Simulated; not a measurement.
# LaIr₂: single-point calculation (part 1 of 2)

System: LaIr₂ (24 atoms in the cell).
Method: DFT PBEsol, scalar-relativistic, plane waves, PAW, no spin polarisation.

The structure was built on a prototype by a generator; it need not be a known phase. It belongs to a series of runs on one base structure; here: the perfect crystal in a cell of 24 atoms. Figures and captions count atoms from 1; the log counts them from 0 in places.

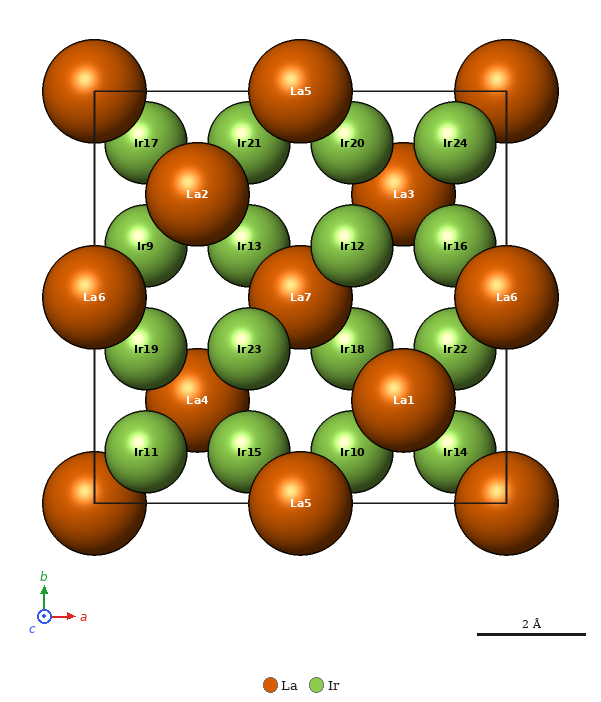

**Figure 1.** The structure as given in the input (spheres-only view of the cell of the calculation, along the c axis; atoms are numbered from 1 in the order of the input). An atom can appear more than once, as a periodic image.

### Input file
```yaml
crystal:
  lattice:
    - [0.0, 7.6374298463, 0.0]
    - [7.6374298463, 0.0, 0.0]
    - [0.0, 0.0, -7.6374298463]
  atoms:
    - { symbol: La, position: [0.75, 0.25, 0.75] }
    - { symbol: La, position: [0.25, 0.75, 0.75] }
    - { symbol: La, position: [0.75, 0.75, 0.25] }
    - { symbol: La, position: [0.25, 0.25, 0.25] }
    - { symbol: La, position: [0.5, 0.0, 0.0] }
    - { symbol: La, position: [0.0, 0.5, 0.0] }
    - { symbol: La, position: [0.5, 0.5, 0.5] }
    - { symbol: La, position: [0.0, 0.0, 0.5] }
    - { symbol: Ir, position: [0.125, 0.625, 0.375] }
    - { symbol: Ir, position: [0.625, 0.125, 0.375] }
    - { symbol: Ir, position: [0.125, 0.125, 0.875] }
    - { symbol: Ir, position: [0.625, 0.625, 0.875] }
    - { symbol: Ir, position: [0.375, 0.625, 0.125] }
    - { symbol: Ir, position: [0.875, 0.125, 0.125] }
    - { symbol: Ir, position: [0.375, 0.125, 0.625] }
    - { symbol: Ir, position: [0.875, 0.625, 0.625] }
    - { symbol: Ir, position: [0.125, 0.875, 0.125] }
    - { symbol: Ir, position: [0.625, 0.375, 0.125] }
    - { symbol: Ir, position: [0.125, 0.375, 0.625] }
    - { symbol: Ir, position: [0.625, 0.875, 0.625] }
    - { symbol: Ir, position: [0.375, 0.875, 0.375] }
    - { symbol: Ir, position: [0.875, 0.375, 0.375] }
    - { symbol: Ir, position: [0.375, 0.375, 0.875] }
    - { symbol: Ir, position: [0.875, 0.875, 0.875] }
basis:
  ecutwfc: 420
  xc_grid: 2
kpoints:
  mp_grid: { grid: [3, 3, 3], shift: [0.0, 0.0, 0.0] }
hamiltonian:
  xc: pbesol
scf:
  occupations: { method: gaussian, width: 0.05 }
output:
  forces: true
  stress: true
  eigenvalues: true
```

Launch command:
```bash
dft run input.yaml --threads 8 --pin off --max-ram 14336MiB --backend cpu --events-out ev --progress --plain --runs-dir out
```

### What the program printed
```
Engine: dft, aarch64-unknown-linux-gnu
Pseudopotentials: kind: paw
Pseudopotential: La, paw, valence charge 11, recommended cutoff 420 eV (normal), La.paw
Pseudopotential: Ir, paw, valence charge 17, recommended cutoff 420 eV (normal), Ir.paw
Functional definition: PBEsol
  exchange = pbesol_x
  correlation = pbesol_c
Crystal: 24 atoms, lattice volume = 445.494 Å³
Basis set: ecut = 420 eV, 8709 PW (Γ), exchange–correlation on 108×108×108 points (8 copies of the dense FFT grid, shifted against one another)
Bands: 216, of which v1, the nominal top of the filled ones, is band 180 counted from 1 (179 counted from 0)
Symmetry: 192 space group operations
Space group: Fd-3m (ITA 227), of the structure as read, at distance tolerance 7.6e-5 Å
k-points: 4 of 27
Non-local potential: La, projectors of the file, l = 0: 3, l = 1: 2, l = 2: 2, l = 3: 3
Non-local potential: Ir, projectors of the file, l = 0: 3, l = 1: 2, l = 2: 2, l = 3: 1
PAW form: soft (Blöchl's): semilocal exchange-correlation on the pseudo side does not see the compensation charge
PAW frozen core: La, regenerated for the run's functional, and the local potential with it (the file was generated under x = pbe(κ = 0.804, μ = 0.2195149727645171), c = pbe(β = 0.06672455060314922))
PAW frozen core: Ir, regenerated for the run's functional, and the local potential with it (the file was generated under x = pbe(κ = 0.804, μ = 0.2195149727645171), c = pbe(β = 0.06672455060314922))
PAW one-centre angular grid: La, 590 points (default); XC on 64 Gauss nodes
PAW one-centre angular grid: Ir, 590 points (default); XC on 64 Gauss nodes
Initial density: superposition of atomic densities (neutral atoms: chi_scale 0, normalization atom), corrected by the library's trained network
Initial wavefunctions: pseudopotential atomic-orbital guess
Functional: x = pbesol(κ = 0.804, μ = 0.12345679012345678), c = pbesol(β = 0.046)
SCF iter   1: F=—  HF=-238091.190240 eV  |F-HF|=—  |Δ(HF+E_count)|=         —  Δρ=4.89e-3  dr2=5.68e-2  ethr=1.77e-3  ⟨swp⟩=6.8  Hψ=3470  notcnv=0  defer=25
preconditioner: auto → Kerker (q_TF=auto, 2.633 Å⁻¹)  [metal: Δε(μ)=0.056 eV  Ē_g=7.651 eV  σ=0.050 eV  W_gap=0.47  n_scr=146 (ndim 8)  ℏωp=25.9 eV  f_vac=0.000  D(μ)=12.42/eV (n_scr^D=80)]
SCF iter   2: F=—  HF=-238091.181889 eV  |F-HF|=—  |Δ(HF+E_count)|=   8.35e-3  Δρ=2.67e-3  dr2=2.09e-2  ethr=1.58e-5  ⟨swp⟩=3.0  Hψ=1726  notcnv=0  defer=58
SCF iter   3: F=—  HF=-238091.175834 eV  |F-HF|=—  |Δ(HF+E_count)|=   6.06e-3  Δρ=3.48e-4  dr2=1.07e-3  ethr=5.81e-6  ⟨swp⟩=2.0  Hψ=1101  notcnv=0  defer=58
SCF iter   4: F=—  HF=-238091.175663 eV  |F-HF|=—  |Δ(HF+E_count)|=   1.71e-4  Δρ=1.17e-4  dr2=5.20e-5  ethr=2.98e-7  ⟨swp⟩=2.0  Hψ=1482  notcnv=0  defer=58
SCF iter   5: F=—  HF=-238091.176765 eV  |F-HF|=—  |Δ(HF+E_count)|=   1.10e-3  Δρ=3.83e-5  dr2=5.07e-6  ethr=1.45e-8  ⟨swp⟩=2.0  Hψ=1278  notcnv=0  defer=58
SCF iter   6: F=—  HF=-238091.176764 eV  |F-HF|=—  |Δ(HF+E_count)|=   8.30e-7  Δρ=7.09e-6  dr2=1.72e-7  ethr=1.41e-9  ⟨swp⟩=2.2  Hψ=1285  notcnv=0  defer=58
SCF iter   7: F=-238091.176764 eV  HF=-238091.176764 eV  |F-HF|=1.86e-9  |Δ(HF+E_count)|=   1.37e-8  Δρ=1.08e-6  dr2=6.30e-9  ethr=2.78e-11  ⟨swp⟩=14.8  Hψ=4290  notcnv=0
SCF 1 converged in 7 iterations: F = -238091.176764 eV  dr2 = 6.30e-9
  greatest PAW one-centre occupation: 1.000 electrons in one spin orbital (limit 2), on the Ir atom at site 23 (counted from 0), in its partial waves of l = 0
SCF converged after 7 iterations
Free energy (F): -238091.176764 eV
Harris-Foulkes:  -238091.176764 eV  (|F-HF|=1.86e-9)
Internal energy: -238091.160408 eV  (E = F + TS)
E sigma→0 (E₀):  -238091.168586 eV
Entropy (-TS):   -0.016356 eV (-0.681 meV/atom)
Fermi energy:    19.939036 eV
--- Per-component energies (eV) ---
  E_band       = -2162.514797
  E_kinetic    = 11545.719069
  E_local      = -27127.648780  (includes V_loc(G=0)·N_el)
  E_nonlocal   = 2018.051252
  E_hartree    = 10841.072697
  E_xc         = -5384.693279
  E_vxc        = -5991.752348  (∫ρ·V_xc dr)
  E_paw        = -188062.240493  (= ΣΔE_a)
  E_vpaw       = -4289.020799  (= ΣTr[D̂ρ^β])
  E_aug_tail   = 0.000729  (compensation charges beyond the density's cutoff)
  E_ewald      = -41927.022234
  E_core_change = 5.600632  (= ΣΔE_core)
  E_smearing   = -0.016356  (= −TS)
  E_closure    = 0.000000  (closes the sum)
  Σ components = -238091.176764   (vs F -238091.176764, Δ=0.00e0)
--- Forces (eV/Å), atoms counted from 1 ---
  atom   1  La    -0.00000000    -0.00000000     0.00000000
  atom   2  La     0.00000000     0.00000000    -0.00000000
  atom   3  La    -0.00000000    -0.00000000     0.00000000
  atom   4  La     0.00000000     0.00000000    -0.00000000
  atom   5  La     0.00000000    -0.00000000    -0.00000000
  atom   6  La     0.00000000     0.00000000    -0.00000000
  atom   7  La    -0.00000000     0.00000000     0.00000000
  atom   8  La     0.00000000    -0.00000000    -0.00000000
  atom   9  Ir    -0.00000000    -0.00000000     0.00000000
  atom  10  Ir     0.00000000     0.00000000    -0.00000000
  atom  11  Ir     0.00000000    -0.00000000    -0.00000000
  atom  12  Ir     0.00000000    -0.00000000     0.00000000
  atom  13  Ir    -0.00000000     0.00000000    -0.00000000
  atom  14  Ir    -0.00000000     0.00000000    -0.00000000
  atom  15  Ir    -0.00000000     0.00000000    -0.00000000
  atom  16  Ir    -0.00000000    -0.00000000     0.00000000
  atom  17  Ir    -0.00000000     0.00000000    -0.00000000
  atom  18  Ir    -0.00000000    -0.00000000    -0.00000000
  atom  19  Ir    -0.00000000     0.00000000    -0.00000000
  atom  20  Ir     0.00000000    -0.00000000    -0.00000000
  atom  21  Ir    -0.00000000    -0.00000000    -0.00000000
  atom  22  Ir     0.00000000    -0.00000000     0.00000000
  atom  23  Ir    -0.00000000    -0.00000000     0.00000000
  atom  24  Ir     0.00000000     0.00000000    -0.00000000
  max |Σ_I F_I| component: 1.16e-18 eV/Å
--- Stress (GPa, compression-positive) ---
        0.119079      -0.000000      -0.000000
       -0.000000       0.119079      -0.000000
       -0.000000       0.000000       0.119079
  P = ⅓ Tr σ = 0.1191 GPa (1.191 kbar)
--- Band table (eV) ---
  k-point 0: bands = ["-71.7636", "-71.7396", "-71.7396", "-71.7396", "-71.7396", "-71.7396", "-71.7396", "-71.7156", "-71.7156", "-71.7156", "-71.7156", "-71.7156", "-71.7156", "-71.7156", "-71.7156", "-71.7156", "-29.2249", "-28.9462", "-28.9462", "-28.9462", "-28.9462", "-28.9462", "-28.9462", "-28.7860", "-28.7860", "-28.7860", "-28.6486", "-28.6486", "-28.6486", "-28.6486", "-28.6486", "-28.6486", "-28.6104", "-28.6104", "-28.5759", "-28.5759", "-28.5759", "-28.5759", "-28.5759", "-28.5759",
      "-28.5351", "-28.5351", "-28.5351", "-28.5351", "-28.5351", "-28.5351", "-28.4894", "-28.4894", "-28.4894", "-28.4894", "-28.4894", "-28.4894", "-28.4091", "-28.4091", "-28.4091", "-28.3824", "-28.3824", "-28.3824", "-28.3824", "-28.3824", "-28.3824", "-28.3665", "-28.3665", "-28.3665", "-12.1037", "-11.8368", "-11.8368", "-11.8368", "-11.8368", "-11.8368", "-11.8368", "-11.5689", "3.3936", "3.3936", "3.3936", "3.3936", "3.3936", "3.3936", "3.6049", "3.6049",
      "3.6049", "4.0995", "4.0995", "4.0995", "4.0995", "4.0995", "4.0995", "4.6703", "4.6703", "4.6703", "4.9424", "4.9424", "4.9424", "4.9424", "4.9424", "4.9424", "11.5742", "13.9907", "13.9907", "13.9907", "13.9907", "13.9907", "13.9907", "14.2952", "14.2952", "14.2952", "14.5654", "15.8008", "15.8008", "15.8359", "15.8359", "15.8359", "15.8359", "15.8359", "15.8359", "16.1938", "16.1938", "16.1938", "16.1938", "16.1938",
      "16.1938", "16.7122", "16.7122", "16.7122", "16.7122", "16.7122", "16.7122", "16.9095", "16.9095", "16.9095", "16.9763", "16.9763", "16.9763", "16.9763", "16.9763", "16.9763", "17.0179", "17.0179", "17.0179", "17.0179", "17.0179", "17.0179", "17.0783", "17.0783", "17.0783", "17.0783", "17.0783", "17.0783", "17.5099", "17.5099", "17.5099", "17.5099", "17.5099", "17.5099", "18.1147", "18.1147", "18.1147", "18.1147", "18.1147", "18.1147",
      "18.8899", "18.8899", "18.9568", "18.9568", "18.9568", "19.3141", "19.3141", "19.3141", "19.3796", "19.3796", "19.3796", "19.3796", "19.3796", "19.3796", "19.3857", "19.3857", "19.5049", "19.5049", "19.5049", "19.5049", "19.5049", "19.5049", "20.7497", "20.7497", "20.7497", "20.8856", "21.0363", "21.0363", "21.0363", "21.0363", "21.0363", "21.0363", "22.1259", "22.1259", "22.1259", "22.1259", "22.1259", "22.1259", "22.1932", "22.1932",
      "22.1932", "22.4828", "22.4828", "22.4828", "22.5015", "22.5015", "22.5015", "22.5015", "22.5015", "22.5015", "22.5085", "22.6285", "22.6285", "22.6285", "22.6997", "22.6997"]
```

Run time: the PBEsol single point behind this (24 atoms in its input) took 3.7 s of wall time on 8 threads of Arm Neoverse V2, with a peak memory of 2 GiB. The host was shared, so the time is rough. The program was a development build.
